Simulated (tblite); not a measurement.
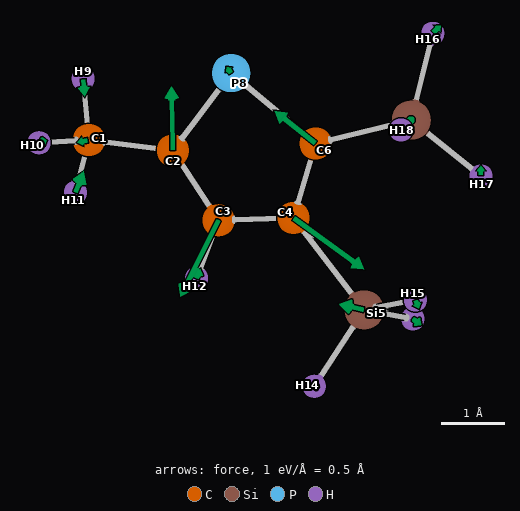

Starting geometry of C5H10PSi2 (charge −1) with the computed forces as green arrows. A ball-and-stick model, seen at a tilt.

Level of theory: tblite 0.8.0, GFN2-xTB geometry optimisation, gas phase. 

Q: Is this structure relaxed? If not, where do the atoms go?

A: It isn't relaxed: the largest force vector, on a C atom, is 3.24 eV/Å. The final displacements have little in common with the starting forces (cosine between the two patterns 0.10). An H atom moves most after the best rigid fit: 1.10 Å. Largest moves by element: H 1.10 Å, Si 0.29 Å, P 0.27 Å, C 0.15 Å. Some distances before and after: Si–Si 3.428 → 3.558 Å, C–C 1.356 → 1.405 Å, C–P 1.803 → 1.756 Å, C–C 1.339 → 1.379 Å. Among the angles between lasting bonds that change: H–Si–H 113.2° → 105.2°, C–Si–H 108.0° → 115.0°, H–Si–H 111.4° → 105.6°. Among other motions, torsion angles change about C–Si by about 45°, C–Si by about 35°, C–C by about 30°. After 114 geometry steps the energy has fallen by 11.2 kcal/mol. Cost: 0.85 s on 1 thread of Arm Neoverse V2, with other jobs on the host.
